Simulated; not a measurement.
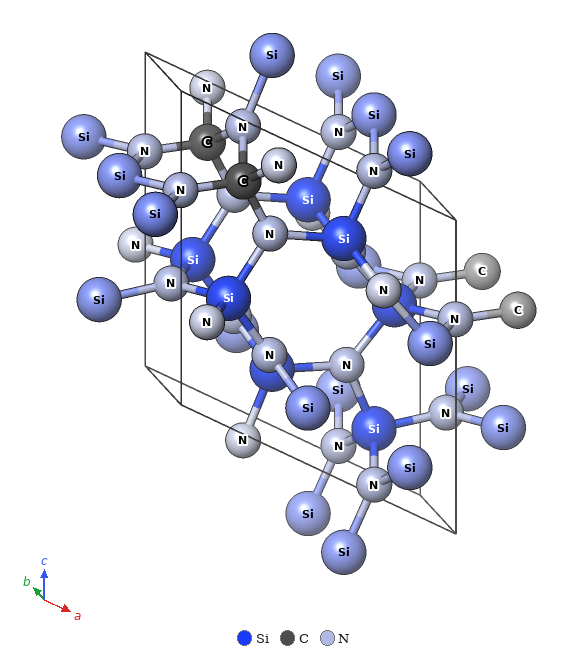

We look at a ball-and-stick model of the crystal slightly off an axis. The frame is the conventional unit cell; atoms at its boundary are shown with their periodic copies. Atoms just outside the outline that bond to atoms inside are added, in fainter colours.

Si₅CN₈, space group Pm (No. 6), a = 7.395 Å, b = 2.851 Å, c = 7.424 Å, α = 90.00°, β = 119.68°, γ = 90.00°. Starting structure: a structure type filled with these elements by a generator (whether the compound takes this form wasn't checked). Earlier steps of the study, as a rule a relaxation of our own, may have changed the cell and positions, so they can lie some per cent off the listed ones. An electronic-structure calculation with the program was run on it.

This one geometry was computed with an electronic-structure code (DFT, plane waves, PAW) at four levels of theory: r2SCAN, PBE, HSE06 and PBE0. It was relaxed beforehand with r2SCAN.

Which level gives the highest pressure at this volume, and what does that say about its equilibrium volume?

Highest: PBE (5.6 GPa), which points to the largest equilibrium volume. Lowest, with the smallest volume: HSE06 (-1.4 GPa) and PBE0 (-1.6 GPa). Levels within 0.5 GPa of each other can't be told apart.

How does the band gap change with the level of theory?

PBE: a gap of 1.99 eV, indirect; r2SCAN: a gap of 2.33 eV, indirect; HSE06: a gap of 3.44 eV, indirect; PBE0: a gap of 4.20 eV, indirect.

Collect the results in a table.

| level | cutoff (eV) | k-mesh of the run's cell | gap (eV) | pressure (GPa) |
| --- | --- | --- | --- | --- |
| r2SCAN | 500 | 4×10×4 | 2.33 | 0.0 |
| PBE | 420 | 4×10×4 | 1.99 | 5.6 |
| HSE06 | 420 | 2×6×2 | 3.44 | -1.4 |
| PBE0 | 420 | 2×6×2 | 4.20 | -1.6 |

Gaps are taken on the k-mesh, the band path or extra points of each run.

Wall-clock times with 14 atoms in the input: PBE band structure, 4.1 s; r2SCAN single point, 6.2 s; PBE0 single point, 35 s; HSE06 single point, 36 s. They ran on one NVIDIA H100 GPU, with 2 threads of AMD EPYC 7R13 (Zen 3). The times give a sense of scale, and aren't a controlled comparison. The hosts were shared, so the times are rough. The program was a development build.
